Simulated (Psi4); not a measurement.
# B3LYP/6-31G(d) (Cartesian functions) run of C2HF3 (trifluoroethylene)

Aim: the vertical singlet–triplet gap of C2HF3 (trifluoroethylene) at B3LYP/6-31G* (Cartesian functions), from 2 runs. The job is set up through a Python script.

The calculation is run with Psi4 1.11.

1 further run of the same task is left out (set aside as unsound or not needed).

### 1 The structure to begin with

C2HF3: 6 atoms, total charge 0, spin state singlet. As SMILES, `FC=C(F)F`. The shape is that of a PBE0-D4/def2-TZVP optimisation.

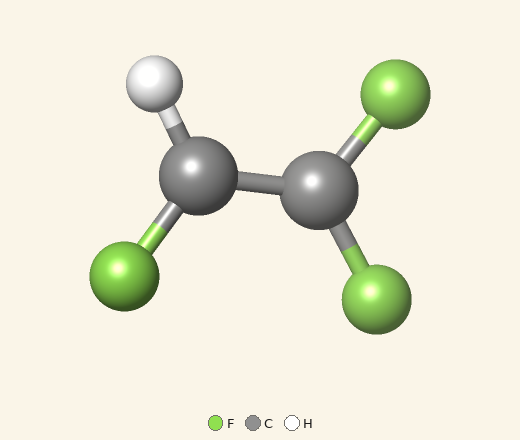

Viewed from a chosen angle; fluorine green, carbon grey, hydrogen white.

### 2 A single-point energy at B3LYP/6-31G(d) (Cartesian functions)

run.py reads:

```python
import psi4

psi4.set_memory(1600000000)
psi4.set_num_threads(1)
psi4.core.set_output_file('psi4.out', False)

geom = psi4.geometry("""
0 1
F     -0.886000    -0.775600     1.311900
C     -0.353300     0.181600     0.553600
C      0.342700    -0.121300    -0.526600
F      0.577800    -1.334100    -0.955300
F      0.885500     0.787000    -1.303100
H     -0.524600     1.198400     0.873400
symmetry c1
""")

psi4.set_options({
    'puream': False,
    'e_convergence': 1e-09,
    'd_convergence': 1e-08,
    'scf_type': 'pk',
    'dft_radial_points': 99,
    'dft_spherical_points': 590,
})

result, w = psi4.energy("b3lyp/6-31G*", return_wfn=True)
psi4.oeprop(w, "MULLIKEN_CHARGES", "DIPOLE", "LOWDIN_CHARGES")
print(f'total energy {result:.8f} hartree = {result * 27.211386:.5f} eV')
```

Run with:

```
python run.py
```

psi4.out:

```text
[...]
  Running in c1 symmetry.
[...]
  Nuclear repulsion =  173.973934715587177
[...]
  Multiplicity = 1
[...]
  Nalpha       = 20
  Nbeta        = 20
[...]
    Number of basis functions: 77
[...]
   @RKS iter   1:  -376.19036094787475   -1.61098e-01   5.79368e-03 DIIS/ADIIS
[...]
   @RKS iter  12:  -376.27263121276138   -8.52651e-13   1.99433e-09 DIIS
[...]
    Orbital Energies [Eh]
    ---------------------
    Doubly Occupied:
       1A    -24.747060     2A    -24.746291     3A    -24.717454
       4A    -10.358736     5A    -10.276318     6A     -1.299734
       7A     -1.241192     8A     -1.230801     9A     -0.789836
      10A     -0.647352    11A     -0.591987    12A     -0.572729
      13A     -0.533836    14A     -0.515477    15A     -0.459687
      16A     -0.457935    17A     -0.450246    18A     -0.430670
      19A     -0.389360    20A     -0.251188
[...]
  @RKS Final Energy:  -376.27263121276138
   => Energetics <=
    Nuclear Repulsion Energy =            173.9739347155871769
    One-Electron Energy =                -866.3592675850362639
    Two-Electron Energy =                 350.5660535307698069
    DFT Exchange-Correlation Energy =     -34.4533518740821734
    Empirical Dispersion Energy =           0.0000000000000000
    VV10 Nonlocal Energy =                  0.0000000000000000
    Total Energy =                       -376.2726312127613824
[...]
 Multipole Moments:
 ------------------------------------------------------------------------------------
     Multipole            Electronic (a.u.)      Nuclear  (a.u.)        Total (a.u.)
 ------------------------------------------------------------------------------------
 L = 1.  Multiply by 2.5417464519 to convert [e a0] to [Debye]
 Dipole X            :          0.7794723           -0.7984015           -0.0189292
 Dipole Y            :         -1.4017484            1.8358430            0.4340946
 Dipole Z            :         -1.2706693            1.3244476            0.0537783
 Magnitude           :                                                    0.4378225
[...]
  Mulliken Charges: (a.u.)
   Center  Symbol    Alpha    Beta     Spin     Total
       1     F     4.62868  4.62868  0.00000 -0.25735
       2     C     2.98105  2.98105  0.00000  0.03789
       3     C     2.74351  2.74351  0.00000  0.51298
       4     F     4.61173  4.61173  0.00000 -0.22346
       5     F     4.61644  4.61644  0.00000 -0.23288
       6     H     0.41859  0.41859  0.00000  0.16282
   Total alpha = 20.00000, Total beta = 20.00000, Total charge =  0.00000
  Lowdin Charges: (a.u.)
   Center  Symbol    Alpha    Beta     Spin     Total
[...]
```

Standard output:

```text
total energy -376.27263121 hartree = -10238.89981 eV
```

It took 12 s on 1 thread of AMD EPYC 7R13 (Zen 3), shared host; peak memory 0.91 GiB.

### 3 The triplet: energy and gradient at UB3LYP/6-31G(d) (Cartesian functions)

c2hf3.xyz reads:

```xyz
6
C2HF3
F     -0.886000    -0.775600     1.311900
C     -0.353300     0.181600     0.553600
C      0.342700    -0.121300    -0.526600
F      0.577800    -1.334100    -0.955300
F      0.885500     0.787000    -1.303100
H     -0.524600     1.198400     0.873400
```

run.py reads:

```python
import psi4

psi4.set_memory(1600000000)
psi4.set_num_threads(1)
psi4.set_output_file('psi4.out', False)

with open('c2hf3.xyz') as f:
    atoms = ''.join(f.readlines()[2:])
mol = psi4.geometry('0 3\n' + atoms + 'symmetry c1\nno_reorient\nno_com')

psi4.set_options({
    'basis': '6-31G*',
    'reference': 'uks',
    'puream': False,
    'e_convergence': 1e-09,
    'd_convergence': 1e-08,
    'scf_type': 'pk',
    'dft_radial_points': 99,
    'dft_spherical_points': 590,
    'maxiter': 200,
})

E, wfn = psi4.gradient("b3lyp", return_wfn=True)
psi4.oeprop(wfn, "MAYER_INDICES", "QUADRUPOLE", "WIBERG_LOWDIN_INDICES", title="B3LYP")
print('gradient / Eh bohr^-1')
print(E.np.round(6))
print(f'energy = {wfn.energy():.10f} Eh')
```

Run with:

```
python run.py
```

psi4.out:

```text
[...]
  Running in c1 symmetry.
[...]
  Nuclear repulsion =  173.973934715587177
[...]
  Multiplicity = 3
[...]
  Nalpha       = 21
  Nbeta        = 19
[...]
    Number of basis functions: 77
[...]
   @UKS iter   1:  -376.03088142840943   -1.61826e-03   5.03682e-03 ADIIS/DIIS
[...]
   @UKS iter  13:  -376.09934243717572   -1.36424e-12   4.73678e-09 DIIS
[...]
   @S^2 Observed:                2.005875024E+00
[...]
  @UKS Final Energy:  -376.09934243717572
   => Energetics <=
    Nuclear Repulsion Energy =            173.9739347155871769
    One-Electron Energy =                -866.2833293307282929
    Two-Electron Energy =                 350.7059967475379381
    DFT Exchange-Correlation Energy =     -34.4959445695724725
    Empirical Dispersion Energy =           0.0000000000000000
    VV10 Nonlocal Energy =                  0.0000000000000000
    Total Energy =                       -376.0993424371757214
[...]
  -Total Gradient:
     Atom            X                  Y                   Z
    ------   -----------------  -----------------  -----------------
       1       -0.000708231462     0.009783624639     0.001646944868
       2        0.109815829863    -0.071864352673    -0.171854103370
       3       -0.105281863834     0.056426181814     0.164044672332
       4        0.000271793682     0.031339555875     0.001383560333
       5       -0.005360011514    -0.026571007560     0.006641628139
       6        0.001258259076     0.000885367201    -0.001856302688
[...]
 Multipole Moments:
 ------------------------------------------------------------------------------------
     Multipole            Electronic (a.u.)      Nuclear  (a.u.)        Total (a.u.)
 ------------------------------------------------------------------------------------
 L = 1.  Multiply by 2.5417464519 to convert [e a0] to [Debye]
 Dipole X            :         -8.8180917            8.7069131           -0.1111786
 Dipole Y            :         19.9520924          -19.5475160            0.4045764
 Dipole Z            :         14.3339836          -14.1410096            0.1929740
 Magnitude           :                                                    0.4618243
 L = 2.  Multiply by 1.3450342976 to convert [e a0^2] to [Debye ang]
 Quadrupole XX       :        -86.4760413           67.3339345          -19.1421068
 Quadrupole XY       :        -15.6829880           15.1984187           -0.4845693
[...]
```

On the terminal:

```text
gradient / Eh bohr^-1
[[-0.000708  0.009784  0.001647]
 [ 0.109816 -0.071864 -0.171854]
 [-0.105282  0.056426  0.164045]
 [ 0.000272  0.03134   0.001384]
 [-0.00536  -0.026571  0.006642]
 [ 0.001258  0.000885 -0.001856]]
energy = -376.0993424372 Eh
```

It took 25 s on 1 thread of AMD EPYC 7R13 (Zen 3), shared host; peak memory 0.91 GiB.

### 4 Results

Level: B3LYP/6-31G* (Cartesian functions).

| quantity | value |
| --- | --- |
| singlet: total energy | -376.27263 Eh |
| singlet: dipole moment | 1.11 D |
| singlet: HOMO energy | -6.84 eV |
| singlet: LUMO energy | 0.89 eV |
| singlet: HOMO–LUMO gap | 7.73 eV |
| triplet: total energy | -376.09934 Eh |
| triplet: dipole moment | 1.17 D |
| triplet: HOMO energy (highest over α and β) | -2.11 eV |
| triplet: ⟨S²⟩ | 2.006 |
| triplet: largest force on an atom | 11.119 eV/Å |
| vertical energy of the triplet above the singlet | 4.715 eV |

What this shows: At this shape the triplet lies 4.72 eV (455 kJ/mol) above the singlet. Mulliken charges (singlet) run from -0.26 on F1 to +0.51 on C3.
